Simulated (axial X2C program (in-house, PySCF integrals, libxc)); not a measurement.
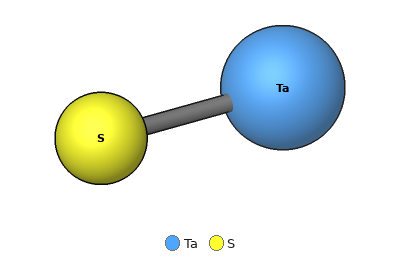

*The molecule at the reference distance of 2.185 Å.*

# TaS⁻: relativistic diatomic calculation

- system: TaS⁻, single determinant with Ω = 2 (not the lowest found).
- method: PBE0, two-component X2C with atomic mean-field Coulomb and Gaunt terms, Ta dyall-acv3z, S dyall-av3z (cores contracted) (axial X2C program (in-house, PySCF integrals, libxc))

Input file:
```
{"zs": [73, 16], "q": -1, "bas": ["dyall-acv3z", "dyall-av3z"], "levels": ["PBE0", "HF", "TPSSh"], "cc": true, "r0": 2.2, "thr": -1.0, "nmax": 90, "npts": 10, "nst": 2, "ntry": 6}
```

The line is the task of a batch: nuclear charges, charge, bases, the levels to run, a first guess of the distance and further settings. This report covers PBE0 with spin-orbit coupling. The log is that of the reference distance 2.185 Å.

Hardware: 1 thread of Intel Xeon @ 2.80GHz (Skylake/Cascade Lake), 24 GiB of memory available, shared host.

Launched within a batch (the task file carries these settings):
```bash
python <driver script> task.json out
```

The program's output:
```
two-component X2C + atomic mean field  PBE0
basis functions 256  fitting functions 1274  grid points 5080
iter        total energy     max residual
   1     -16000.395770601     2.14e+01
   2     -16002.407564827     4.09e+00
   3     -16002.621253966     2.07e+00
   4     -16002.634731669     7.58e-01
   5     -16002.673799466     6.10e-01
   6     -16002.698708051     9.08e-02
   7     -16002.703252024     1.81e-01
   8     -16002.704124498     4.07e-02
   9     -16002.704360531     1.33e-02
  10     -16002.704381799     1.42e-02
  11     -16002.704395369     6.74e-03
  12     -16002.704398791     3.48e-03
  13     -16002.704399954     8.46e-04
  14     -16002.704400288     8.33e-04
  15     -16002.704400408     1.62e-04
  16     -16002.704400464     2.80e-04
  17     -16002.704400493     4.02e-05
  18     -16002.704400506     8.15e-05
  19     -16002.704400515     7.75e-05
  20     -16002.704400519     5.59e-05
  21     -16002.704400521     2.50e-05
  22     -16002.704400521     2.77e-05
  23     -16002.704400521     4.11e-06
converged
one-electron -22531.58409965  Coulomb 6605.73426048  exact exchange -85.16296757  xc functional -261.15765296  nuclear repulsion 282.87367613  atomic mean-field constant -13.40761695
```

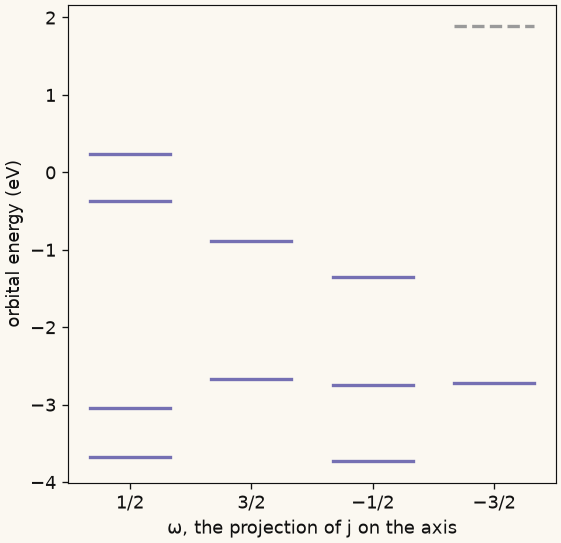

*Orbital energies near the frontier at 2.19 Å, filled (solid) and empty (dashed).*

The highest filled spinor (1/2; 45 % Ta d, 33 % Ta p) lies at 0.24 eV, the lowest empty one (−3/2; 95 % Ta p, 4 % Ta d) at 1.88 eV. A filled level above zero is held only by the finite basis .

Outcome:

- outcome: not converged in a step after the SCF shown
- wall time: 8.9 s
- peak memory: 0.79 GiB

What went wrong:

The SCF whose log is shown converged, but a later step did not. The run therefore gave no full result.
